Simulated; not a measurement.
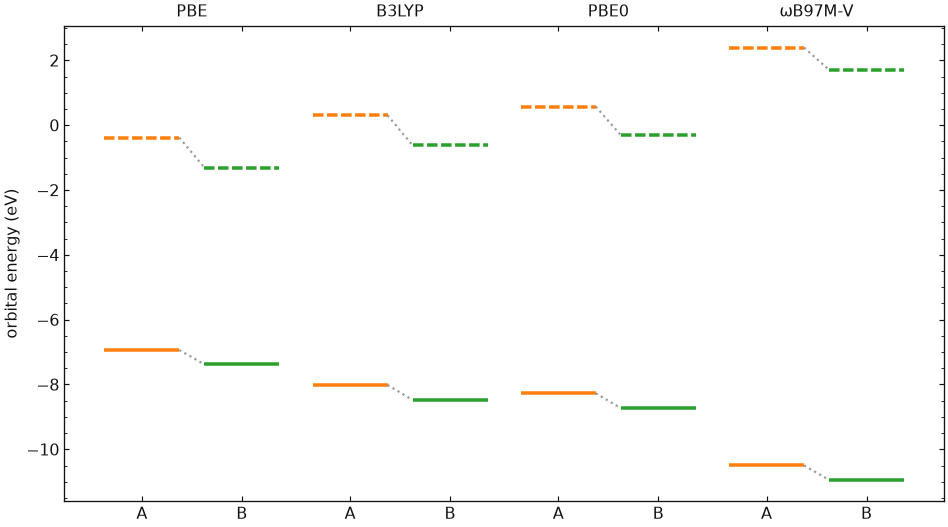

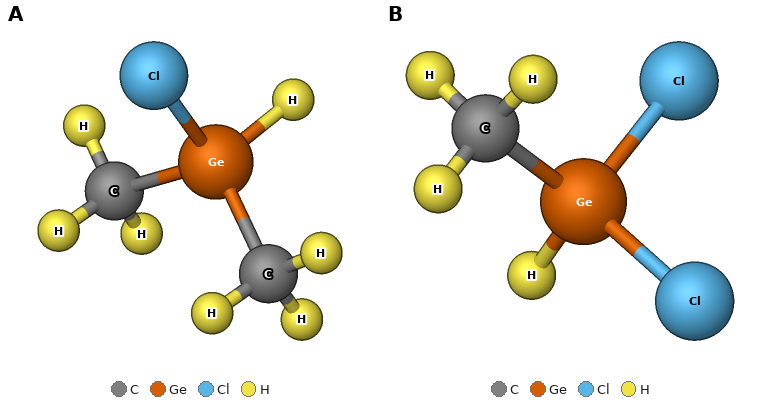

One change: A, C₂H₇ClGe (SMILES [CH3][GeH]([CH3])[Cl]), becomes B, CH₄Cl₂Ge (SMILES [CH3][GeH]([Cl])[Cl]). CH₃ on Ge is replaced by Cl. HOMO (solid) and LUMO (dashed) computed in def2-TZVPP at PBE0-D4/def2-TZVP geometries, both minima by their frequencies, gas phase. Empty levels above zero depend strongly on the basis.

What does the change do to HOMO and LUMO?

Answer. PBE: the HOMO falls by 0.44 eV, the LUMO falls by 0.92 eV, and the separation goes from 6.55 to 6.07 eV. B3LYP: the HOMO falls by 0.46 eV, the LUMO falls by 0.92 eV, and the separation goes from 8.32 to 7.86 eV. PBE0: the HOMO falls by 0.46 eV, the LUMO falls by 0.88 eV, and the separation goes from 8.85 to 8.42 eV. ωB97M-V: the HOMO falls by 0.44 eV, the LUMO falls by 0.69 eV, and the separation goes from 12.89 to 12.65 eV.

Do the functionals agree on the effect?

Answer. They agree on the direction for both levels; the HOMO shift lies between −0.46 and −0.44 eV and the LUMO shift between −0.92 and −0.69 eV, while the separations themselves differ by up to 6.6 eV between functionals.
